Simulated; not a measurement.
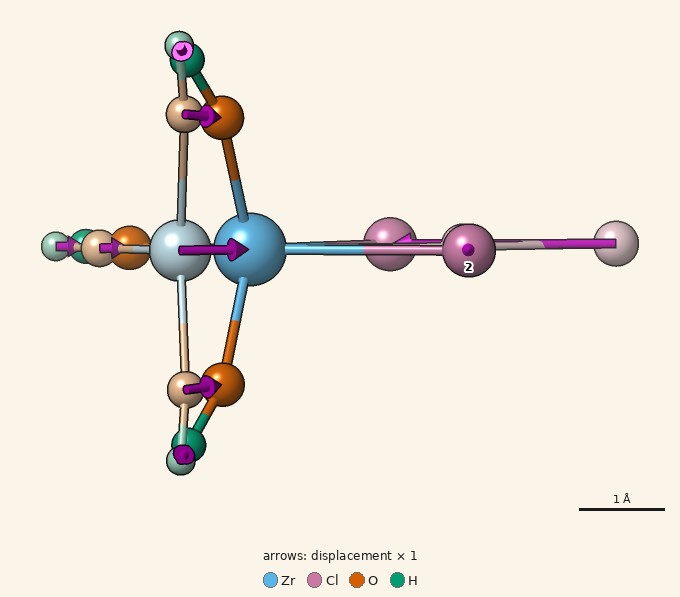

This is a relaxation of ZrH3O3Cl2 (multiplicity 2). The starting structure is drawn faded, the final one solid; purple arrows show the displacements, at their true length. The two geometries are superimposed by the best rigid fit.

The picture is a ball-and-stick view, seen at a tilt.

The run was meant to prepare an end point of a later path (reaction) calculation, from a guessed geometry; whether the relaxed structure still is that end point isn't judged here.

Level of theory: UKS PBE/def2-SVP. Settings: collinear spin; force threshold 0.03 eV/Å; at most 50 steps.

What happened in the run?

After 23 accepted moves (24 points after the start) the energy has fallen by 290.0 kJ/mol. The largest force component goes from 2.4 to 0.011 eV/Å. The line search rejected the trial step at point 20 of the run, counted from 0. The atom that moves furthest after the best rigid fit is a Cl atom (2.69 Å). Largest moves by element: Cl 2.69 Å, Zr 0.92 Å, O 0.57 Å, H 0.39 Å. Some distances before and after: Cl–Zr 5.787 → 2.597 Å, Cl–Zr 3.698 → 2.652 Å, Cl–Cl 2.097 → 2.666 Å, O–Zr 1.918 → 1.929 Å. New bonds form, among them: Cl–Zr (5.79 → 2.60 Å). Among the angles between lasting bonds that change: O–Zr–O 117.7° → 103.5°, Zr–O–H 177.4° → 164.8°, Zr–O–H 174.7° → 164.3°. The run took 85 s on 4 threads of Arm Neoverse V1, with other jobs on the host, peak memory 0.27 GiB.

Limits of the set-up: the start holds two separate molecules, 3.7 Å apart at their closest, whose relative position is a soft coordinate and is computed without a dispersion correction.
